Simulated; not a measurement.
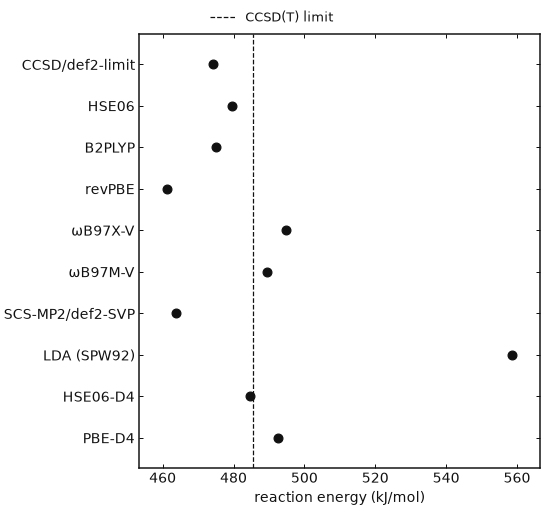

Electronic reaction energy of CH₈OSi₂ (C[SiH2]O[SiH3]) → CH₂ ([CH2]) [triplet] + Si₂H₆O ([SiH3]O[SiH3]) (SMILES in brackets) at several levels (functionals in def2-TZVPP unless a basis is named), isolated molecules at PBE0-D4 triple-zeta geometries, minima by their frequencies, no zero-point or thermal terms. The line is frozen-core CCSD(T) at the basis limit (MP2 extrapolated from triple and quadruple zeta, plus CCSD(T) less MP2 in a smaller set). B2PLYP holds a correlation term that converges slowly with the basis, so part of the distance to the limit is basis error. No dispersion term is added to HSE06, B2PLYP and revPBE. The distance of SCS-MP2/def2-SVP to the limit includes basis error. The limit lies 12.7 kJ/mol from CCSD(T)/def2-TZVPP, so the line itself is uncertain by a part of that.

> What range do the values span, the line included?

From 461.2 kJ/mol (revPBE) to 558.6 kJ/mol (LDA (SPW92)).

> Give the values.

| level | kJ/mol | less CCSD(T) limit |
| --- | --- | --- |
| CCSD/def2-limit | 474.1 | −11.3 |
| HSE06 | 479.6 | −5.8 |
| B2PLYP | 475.2 | −10.3 |
| revPBE | 461.2 | −24.3 |
| ωB97X-V | 494.7 | 9.3 |
| ωB97M-V | 489.5 | 4.1 |
| SCS-MP2/def2-SVP | 463.8 | −21.6 |
| LDA (SPW92) | 558.6 | 73.2 |
| HSE06-D4 | 484.6 | −0.9 |
| PBE-D4 | 492.6 | 7.2 |
| CCSD(T) limit | 485.4 | 0.0 |

Known limits of this run: one conformer of each flexible molecule; other spin states of the triplet species weren't compared here.
